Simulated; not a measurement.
# Relaxing 58SiO₂–42ZnO (mol %) glass with density-functional theory

A 58SiO₂–42ZnO (mol %) glass at 3.19 g/cm³. 67 atoms were melted at 4000 K with the pair potential of Pedone and co-workers (2006) and cooled to 300 K at 500 K/ps. After that the atoms were relaxed with PBE in the fixed cell. The plots compare the cell that the potential left with the relaxed one, as smoothed shares.

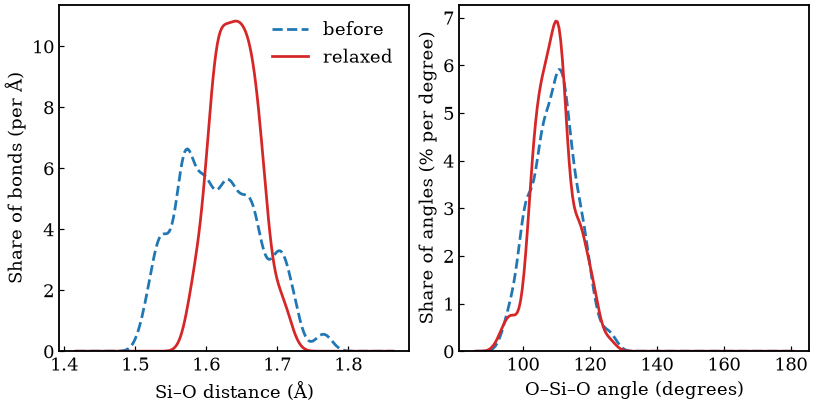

The mean Si–O bond goes from 1.618 to 1.641 Å, and its spread from 0.058 to 0.030 Å. The O–Si–O angles average 109.4° before and 109.4° after, with standard deviations of 6.6° and 6.0°. The relaxation frees 84 meV per atom; the start was a snapshot at 300 K, so about 39 meV of it is heat, and part of the first spread is thermal motion. No Si atom changes its number of O neighbours.

Values given without a source come from calculations.

Run times and hardware (PBE, Zn11Si15O41, 67 atoms, k-mesh 1×1×1, cutoff 420 eV), all on 4 threads of Intel Xeon at 2.60GHz (Ice Lake), shared host:

| run | wall time |
| --- | --- |
| SCF | 8.6 s |
| relaxation of atoms | 41 s |
